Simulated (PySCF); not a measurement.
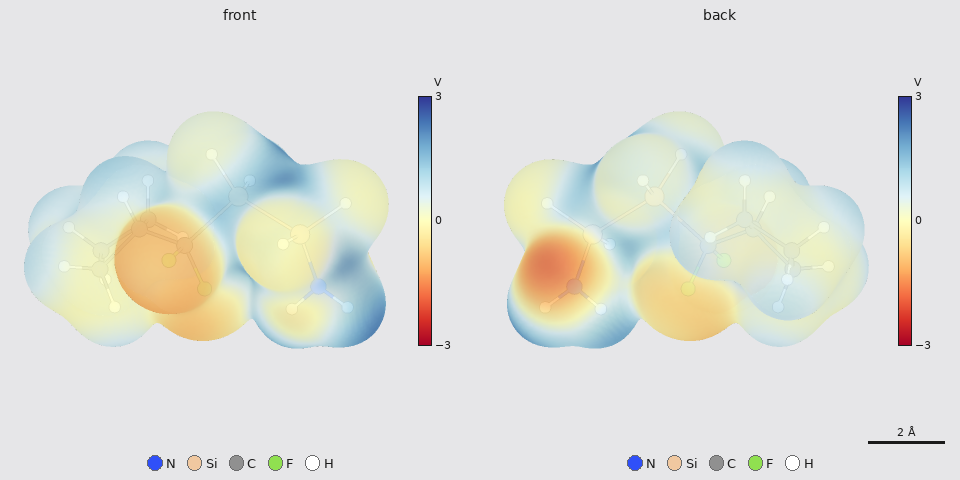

C5H13F2NSi2 (SMILES N[SiH2][SiH2]C(F)(F)C1CCC1). The molecular electrostatic potential painted on the density surface at 0.004 e/bohr³, seen from the front and from behind; the colour scale runs from red (negative) to blue (positive).

Geometry: GFN2-xTB.

All numbers below come from PySCF, PBE0/pcSseg-1, SCF density, gas phase, non-relativistic.

The calculation's input:

```
{"job": {"kind": "nmr", "xc": "PBE0", "basis": "pcSseg-1"}, "charge": 0, "multiplicity": 1}
N      3.563715    -1.038311    -0.172452
Si     3.443616     0.660161     0.072432
Si     1.296481     1.226608    -0.564161
C      0.068431     0.198664     0.543073
F      0.377131    -1.143362     0.427718
F      0.360816     0.480422     1.864546
C     -1.411929     0.408707     0.311513
C     -2.393487    -0.530483     1.039757
C     -3.130270    -0.759169    -0.287726
C     -1.967113    -0.085291    -1.033302
H      2.815253    -1.635558     0.142676
H      4.447566    -1.504559    -0.045933
H      3.754114     1.126984     1.437523
H      4.455548     1.237248    -0.819030
H      0.847450     0.933576    -1.930929
H      0.878295     2.606297    -0.286575
H     -1.621756     1.462834     0.498031
H     -2.969342    -0.082626     1.846131
H     -1.900714    -1.427398     1.409344
H     -3.326611    -1.796107    -0.550199
H     -4.056894    -0.193503    -0.358103
H     -2.232216     0.685922    -1.752793
H     -1.302836    -0.804073    -1.508525
```

Run with:

```sh
OMP_NUM_THREADS=1 python probes_run.py task.json out
```

### Which sites attract a positive test charge, and which a negative one?

A positive charge is drawn to the negative regions and a negative charge to the positive ones. The most negative region (about −1.6 V) lies over N1, the most positive (about +2.0 V) over Si2, Si3 and H12. N1 is a likely acceptor of a hydrogen bond.

Timing: the PBE0/pcSseg-1 NMR shielding run behind this (23 atoms in its input) took 81 s of wall time on one thread of Arm Neoverse V2, with a peak memory of 1.1 GiB. The host was shared with other jobs, which can slow a run.
